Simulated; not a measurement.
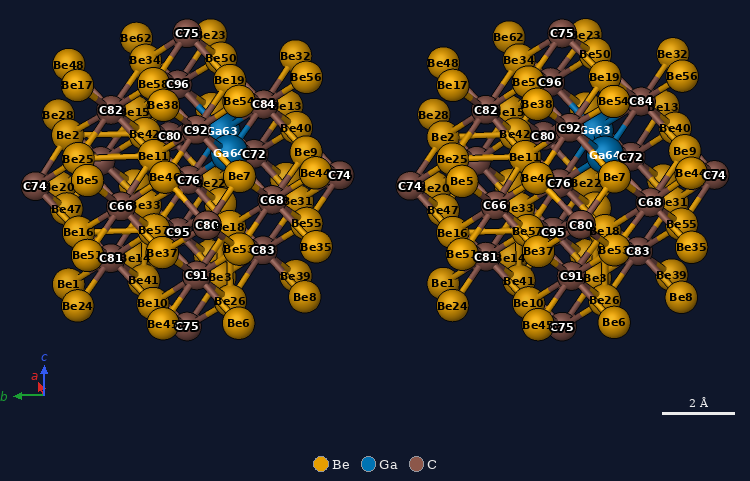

Two geometries of a defect cell of composition Be62Ga2C32, drawn at one scale. One is the start of a relaxation, the other its converged end. A ball-and-stick model of the atoms within 5.0 Å of the atom that moves most (axes of the cell of the calculation (origin shifted)), seen from a free direction.

All numbers below come from DFT, PBEsol, PAW, plane waves. (plane-wave cutoff 420 eV; k-point mesh 1 × 1 × 1; mesh shifted by (0.25, 0.25, 0.25); collinear spin; atoms relaxed in a fixed cell; force threshold 0.03 eV/Å; at most 80 steps)

Which one is relaxed?

The right one is the relaxed one. The atoms of the start lie slightly off their symmetric places, so part of the fall in energy undoes that. After 5 geometry steps the energy has fallen by 3.388 eV per cell of the calculation. Largest force component: 4.5 eV/Å at the start, 0.019 eV/Å at the end. A C atom moves most: 0.15 Å along [0 3 −2]. By element the largest moves are C 0.15 Å, Be 0.13 Å, Ga 0.11 Å. The cell stays as it was. Near-neighbour distances that change, for instance: Be–Be 2.141 → 1.942 Å, Ga–Ga 2.144 → 2.342 Å, C–Ga 1.826 → 2.006 Å, C–Ga 1.849 → 2.021 Å. Bond angles that change, for instance: C–Be–C 108.2° → 114.6°, C–Be–C 108.7° → 115.0°, C–Ga–C 107.9° → 114.1°.

The PBEsol relaxation behind this (96 atoms in its input) took 66 s (wall time) on 7 threads of Arm Neoverse V2. The command was `dft run in.yaml --threads 7 --pin off --max-ram 13300MiB --runs-dir r --events-out ev --progress --plain`. The host was shared with other jobs. The program was a development build.
